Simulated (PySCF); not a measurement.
## Electronic structure of Sb2 in real space

```yaml
atoms:
  - { symbol: Sb, position_ang: [0.0000, 0.0000, -1.2410] }
  - { symbol: Sb, position_ang: [0.0000, 0.0000, 1.2410] }
```

Computed with PBE0/x2c-TZVPPall, spin-free X2C-1e, Gaussian nucleus, at a bond length of 2.482 Å (PySCF).

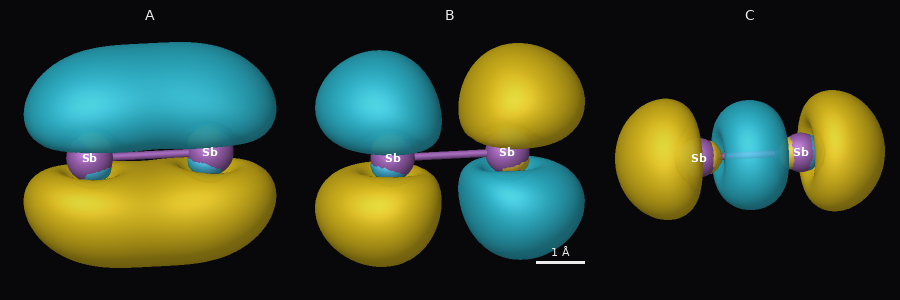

Figure 1. Three frontier orbitals, each drawn at the value that holds 80 % of its norm (yellow and cyan are the two phases), in no order; of a degenerate pair one member is drawn.

Question: Label each orbital by symmetry, say whether it is occupied, and order them by energy.

Answer: Orbital C: σg, occupied, −6.99 eV; with no node between the nuclei.
Orbital A: πu, occupied, −6.51 eV; with no node between the nuclei, bonding.
Orbital B: πg, empty, −2.76 eV; antibonding, with a node between the atoms.

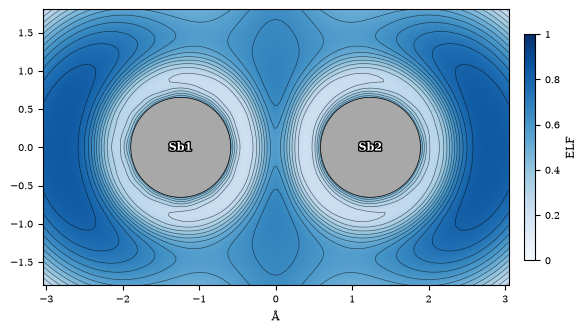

Figure 2. ELF on a plane that holds the molecular axis. Grey discs cover the atomic cores.

Question: What do the fields say about this system?

Answer:
- Atoms in the plane: Sb.
- Sb–Sb (2.48 Å): the ELF reaches about 0.60 near the midpoint.
- The ELF also peaks beside Sb2 and Sb1, away from the bonds: lone-pair regions.

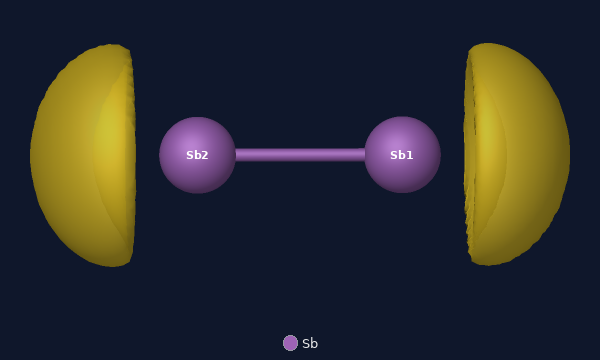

Figure 3. Isosurface of the electron localisation function at 0.75 (yellow), seen from one side. Core shells and regions of very low density are left out.

Question: Describe the localisation domains.

Answer: At this value the surface marks out two lobes on Sb, pointing away from the bonds (lone pairs).
